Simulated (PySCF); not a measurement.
# C2H4Ga−: NMR shifts and electronic excitations in gas and solvents

Aim: compute the NMR shifts and electronic excitations of C2H4Ga− (`C#[C][GaH3-]`), and see what a dielectric continuum does where one was used.

Programs: PySCF 2.14.0, with density-fitted response routines of our own. Each step states its level of theory. These are calculated values for one molecule, in the gas phase or a continuum, unless marked as measured. Atoms count from 0, in the outputs and in this text.

### 1 The starting structure

7 atoms, charge -1, multiplicity 1; geometry from: UFF. The atoms were then displaced at random by about 0.03 Å, so the start is not that level's minimum.

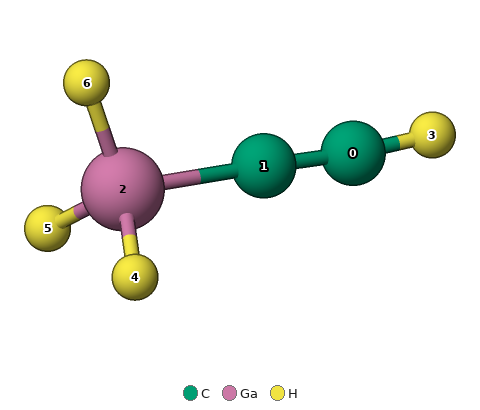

The starting geometry (carbon teal, gallium pink, hydrogen yellow), atoms numbered.

### 2 Relaxing the molecule at PBE0-D3(BJ)/def2-SVP

Job settings and geometry (Å):

```
{"job": {"xc": "PBE0", "basis": "def2-SVP", "d3": "d3bj", "grid": 1, "shake": 0.03, "kind": "geom"}, "charge": -1, "multiplicity": 1}
C      2.109570     0.050910     0.016460
C      0.828430     0.039080    -0.004850
Ga    -1.159330    -0.075390    -0.028060
H      3.204280     0.200130    -0.004630
H     -1.676270     0.389930     1.394700
H     -1.551530    -1.578750    -0.280870
H     -1.663290     0.872070    -1.161290
```

The run is started by

```bash
$ OMP_NUM_THREADS=1 python probes_run.py task.json out
```

One launch serves the whole session: the jobs run in the order shown.

Log:

```text
step   0  E = -2002.76429145  max force = 0.095616
step   1  E = -2002.77106716  max force = 0.021275
step   2  E = -2002.77141559  max force = 0.003508
step   3  E = -2002.77150958  max force = 0.002439
step   4  E = -2002.77156955  max force = 0.000527
step   5  E = -2002.77157418  max force = 0.000366
optimisation converged
```

It took 11 s on 1 thread of Arm Neoverse V2, shared host; peak memory 0.34 GiB.

Relaxation path:

```csv
step,energy from step 0 (eV),largest force component (eV/Å)
0,0.0000,4.9168
1,-0.1844,1.0940
2,-0.1939,0.1804
3,-0.1964,0.1254
4,-0.1980,0.0271
5,-0.1982,0.0188
```

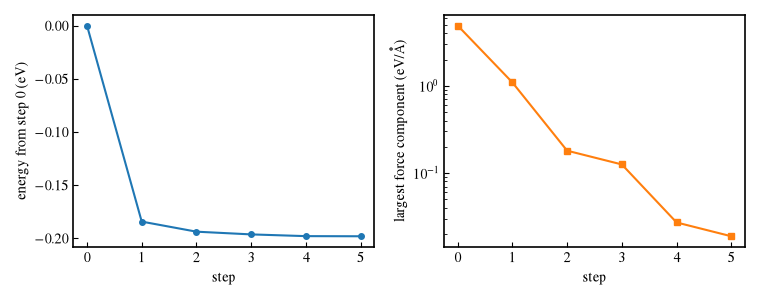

Energy and largest force along the relaxation.

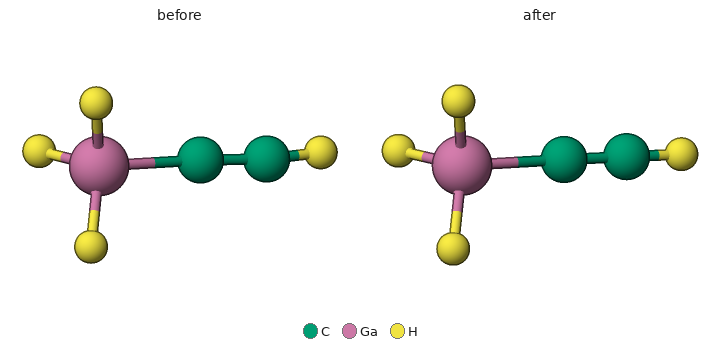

Before and after, at one scale.

Close pairs (by a distance rule), those that changed most:

```csv
bond,before (Å),after (Å),change (Å)
C0–C1,1.281,1.226,-0.055
Ga2–H6,1.561,1.615,+0.054
Ga2–H5,1.574,1.614,+0.040
Ga2–H4,1.584,1.614,+0.030
C0–H3,1.105,1.075,-0.030
C1–Ga2,1.991,2.009,+0.018
```

The final coordinates are the input of the step that follows.

```csv
at the end point,value
point group (found at 0.08 Å tolerance),C3v
"rotational constants (GHz, main isotopes)","70.888, 3.314, 3.314"
```

### 3 Nuclear shieldings: PBE0/pcSseg-1 in dichloromethane

Job settings and geometry (Å):

```
{"job": {"kind": "nmr", "xc": "PBE0", "basis": "pcSseg-1", "solvent": "dichloromethane", "pop": true}, "charge": -1, "multiplicity": 1}
C      2.094243     0.100298     0.003066
C      0.869201     0.043730    -0.006343
Ga    -1.136605    -0.076184    -0.016731
H      3.167850     0.149045     0.012196
H     -1.672633     0.405851     1.427397
H     -1.538926    -1.613412    -0.301378
H     -1.691271     0.888652    -1.186745
```

Method: GIAO PBE0/pcSseg-1 NMR shielding, non-relativistic, IEF-PCM dichloromethane.

Log:

```text
coarse grid: 27664 points
cycle   1  E = -2002.8584256890  dE = -6.646e-01  |g| = 9.585e-01  |ddm| = 2.537e+00
cycle   2  E = -2002.8293203343  dE =  2.911e-02  |g| = 1.056e+00  |ddm| = 1.137e+00
cycle   3  E = -2002.9441050752  dE = -1.148e-01  |g| = 1.167e-01  |ddm| = 6.540e-01
cycle   4  E = -2002.9453031688  dE = -1.198e-03  |g| = 7.253e-02  |ddm| = 1.085e-01
cycle   5  E = -2002.9465838150  dE = -1.281e-03  |g| = 1.416e-02  |ddm| = 5.390e-02
cycle   6  E = -2002.9466232786  dE = -3.946e-05  |g| = 3.010e-03  |ddm| = 1.274e-02
cycle   7  E = -2002.9466260601  dE = -2.781e-06  |g| = 2.957e-04  |ddm| = 3.613e-03
final grid: 57200 points
cycle   8  E = -2002.9466236112  dE =  2.791e-09  |g| = 4.257e-04  |ddm| = 9.489e-04
cycle   9  E = -2002.9466235597  dE =  5.149e-08  |g| = 7.020e-04  |ddm| = 7.658e-04
cycle  10  E = -2002.9466236439  dE = -8.424e-08  |g| = 9.428e-05  |ddm| = 4.306e-04
cycle  11  E = -2002.9466236461  dE = -2.144e-09  |g| = 2.060e-05  |ddm| = 7.591e-05
cycle  12  E = -2002.9466236462  dE = -1.100e-10  |g| = 2.752e-06  |ddm| = 1.660e-05
converged SCF energy = -2002.9466236462

GIAO shielding tensors (ppm)
atom      isotropic    diamagn.    paramagn.     s11        s22        s33       span
  0 C       86.432     261.543    -175.111     -1.275     -1.229    261.800    263.076
  1 C       76.068     262.258    -186.191    -31.139    -31.112    290.454    321.593
  2 Ga    1662.316    2636.479    -974.163   1656.672   1657.092   1673.185     16.514
  3 H       29.477      32.250      -2.772     23.986     23.986     40.460     16.474
  4 H       28.275      28.383      -0.108     22.645     24.226     37.953     15.308
  5 H       28.265      28.379      -0.114     22.635     24.231     37.931     15.296
  6 H       28.278      28.376      -0.098     22.657     24.223     37.953     15.296
```

Wall time 5.2 s (1 thread of Arm Neoverse V2, shared host); peak memory 0.45 GiB.

The references, computed at this level on geometries of the same kind, shield at (ppm): ¹H TMS 31.24, ¹³C TMS 185.3, ⁷¹Ga GaH4- 1695. Their shielding less the atom's gives the shift. The references are single molecules in the same continuum. Shifts against hydride references such as AlH4− lie on their own scale. Atoms listed in one row are averaged.

```csv
atoms,environment,σ (ppm),δ (ppm)
C1,alkyne carbon,76.1,109.3
C0,terminal alkyne carbon,86.4,98.9
"H4, H5, H6",hydrogen on a Ga bonded to C,28.27,2.97
H3,hydrogen on a terminal alkyne carbon,29.48,1.77
Ga2,"Ga bonded to C, 3 H",1662,32
```

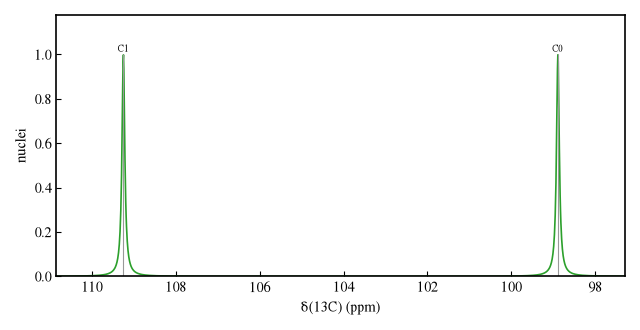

¹³C lines at the computed shifts, without couplings. Lines are broadened to a width of 0.08 ppm (Lorentzian).

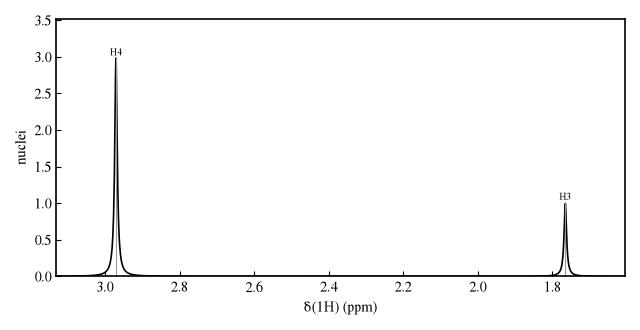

¹H lines at the computed shifts, without couplings. Lines are broadened to a width of 0.01 ppm (Lorentzian).

The run also stored atomic charges by several schemes (e):

```csv
atoms,Mulliken,IAO,Hirshfeld,ESP fit
C0,-0.37,-0.32,-0.20,-0.52
C1,-0.25,-0.30,-0.25,-0.23
Ga2,0.37,0.05,0.06,0.44
```

IAO charges:

```csv
atom,value (e)
C0,-0.32
C1,-0.30
Ga2,0.05
H3,0.19
H4,-0.21
H5,-0.21
H6,-0.21
```

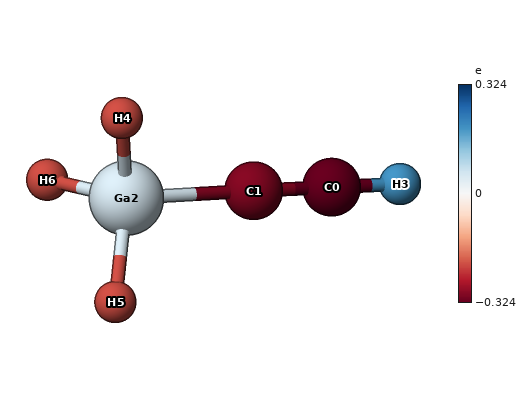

IAO charges, as colours on the atoms.

Mayer bond orders: C0–C1 2.66, C1–Ga2 0.69.

### 4 Nuclear shieldings: PBE0/pcSseg-1 in tetrahydrofuran

Same as in step 3 but for these lines:

```diff
@@ -1,2 +1,2 @@
-{"job": {"kind": "nmr", "xc": "PBE0", "basis": "pcSseg-1", "solvent": "dichloromethane", "pop": true}, "charge": -1, "multiplicity": 1}
+{"job": {"kind": "nmr", "xc": "PBE0", "basis": "pcSseg-1", "solvent": "tetrahydrofuran", "pop": false}, "charge": -1, "multiplicity": 1}
 C      2.094243     0.100298     0.003066
```

Level: GIAO PBE0/pcSseg-1 NMR shielding, non-relativistic, IEF-PCM tetrahydrofuran.

Log:

```text
coarse grid: 27664 points
cycle   1  E = -2002.8560834982  dE = -6.623e-01  |g| = 9.587e-01  |ddm| = 2.537e+00
cycle   2  E = -2002.8266726746  dE =  2.941e-02  |g| = 1.056e+00  |ddm| = 1.141e+00
cycle   3  E = -2002.9418387907  dE = -1.152e-01  |g| = 1.184e-01  |ddm| = 6.565e-01
cycle   4  E = -2002.9430936839  dE = -1.255e-03  |g| = 7.412e-02  |ddm| = 1.104e-01
cycle   5  E = -2002.9444316760  dE = -1.338e-03  |g| = 1.412e-02  |ddm| = 5.506e-02
cycle   6  E = -2002.9444708142  dE = -3.914e-05  |g| = 3.014e-03  |ddm| = 1.279e-02
cycle   7  E = -2002.9444736048  dE = -2.791e-06  |g| = 3.002e-04  |ddm| = 3.616e-03
final grid: 57200 points
cycle   8  E = -2002.9444711684  dE =  4.550e-09  |g| = 4.364e-04  |ddm| = 9.529e-04
cycle   9  E = -2002.9444711095  dE =  5.884e-08  |g| = 7.296e-04  |ddm| = 7.911e-04
cycle  10  E = -2002.9444712034  dE = -9.386e-08  |g| = 9.844e-05  |ddm| = 4.507e-04
cycle  11  E = -2002.9444712057  dE = -2.338e-09  |g| = 2.063e-05  |ddm| = 7.884e-05
cycle  12  E = -2002.9444712058  dE = -1.069e-10  |g| = 2.788e-06  |ddm| = 1.665e-05
converged SCF energy = -2002.9444712058

GIAO shielding tensors (ppm)
atom      isotropic    diamagn.    paramagn.     s11        s22        s33       span
  0 C       86.856     261.607    -174.751     -0.665     -0.619    261.852    262.517
  1 C       75.691     262.213    -186.522    -31.700    -31.672    290.447    322.147
  2 Ga    1662.457    2636.471    -974.015   1656.766   1657.188   1673.416     16.650
  3 H       29.513      32.296      -2.783     24.024     24.024     40.492     16.468
  4 H       28.269      28.375      -0.106     22.640     24.222     37.947     15.307
  5 H       28.260      28.372      -0.112     22.629     24.226     37.924     15.295
  6 H       28.272      28.368      -0.096     22.652     24.218     37.947     15.295
```

Wall time 3.9 s (1 thread of Arm Neoverse V2, shared host); peak memory 0.46 GiB.

Key values: δ C1 109.6, C0 98.4, Ga2 33, H4 2.98, H3 1.73 ppm (means over like atoms).

[end of part 1 of 2]
